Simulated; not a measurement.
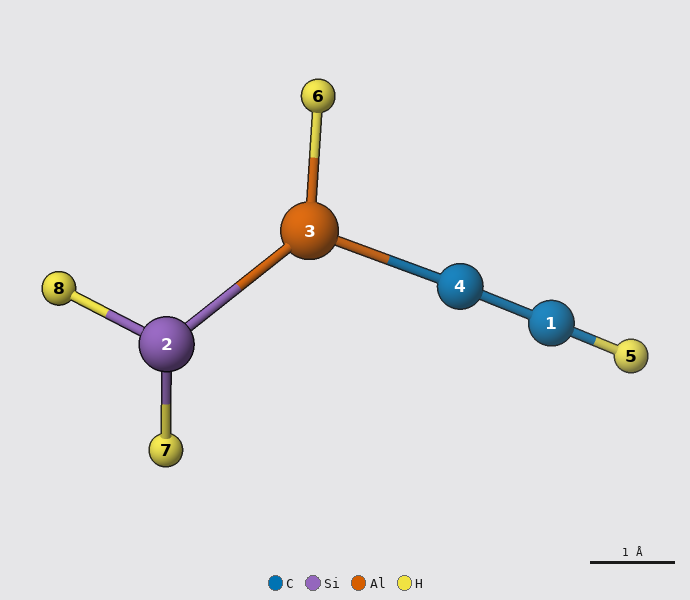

Orthographic view with a scale bar. The species has charge −1 and is a spin singlet. Computed geometry: PBE0-D4/def2-TZVPD optimisation. No frequency run is at hand to confirm it as a minimum.

Give an XYZ file in the frame of the picture: x to the right, y up, z towards the viewer, origin at the mean of the atomic positions.

```xyz
8
C2H4AlSi
C    2.62  -0.32  -0.64
Si  -1.99  -0.57   0.97
Al  -0.28   0.79   0.08
C    1.53   0.13  -0.34
H    3.57  -0.71  -0.91
H   -0.17   2.41   0.18
H   -2.00  -1.83   0.13
H   -3.28   0.10   0.53
```

Run time: the PBE-D4/def2-TZVPPD run behind this (8 atoms in its input) took 3.9 s of wall time on 2 threads of Arm Neoverse V1. The host was shared, and the program was a development build.
